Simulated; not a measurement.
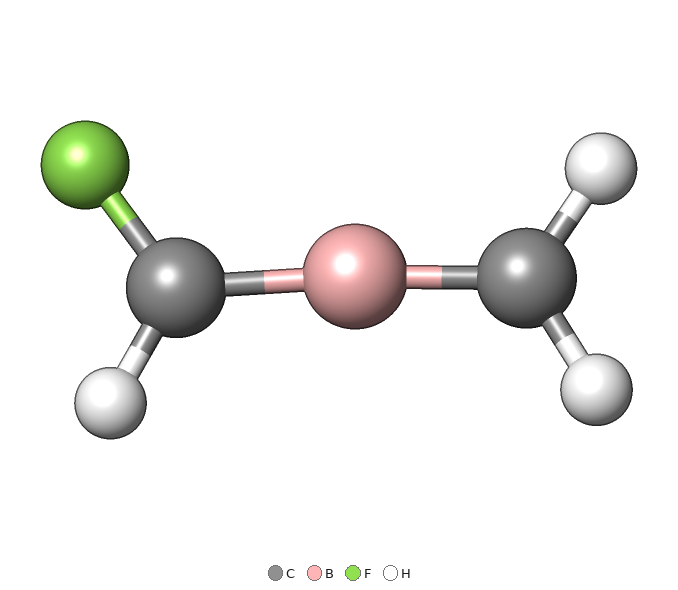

Rendered structure (ball-and-stick style).

The species has charge +1 and is a spin singlet. The computed structure is the end point of a PBE-D4/def2-SVP optimisation. No frequency run is at hand to confirm it as a minimum.

Give the formula.

C2H3BF(+), 7 atoms: 2 carbon, 3 hydrogen, 1 boron and 1 fluorine.

Count the bonded pairs by element.

3 C–H, 2 C–B, 1 C–F. Sticks follow a distance rule.

Which point group does it belong to?

Cs.

How many sets of symmetry-equivalent atoms are there?

7: 1 C, 1 B, 1 C, 1 F, 1 H, 1 H, 1 H.

Timing: the calculation behind this (7 atoms in its input) needed 12 s of wall time on 2 threads of Arm Neoverse V2. The host was shared, so the time is rough. The program was a development build.
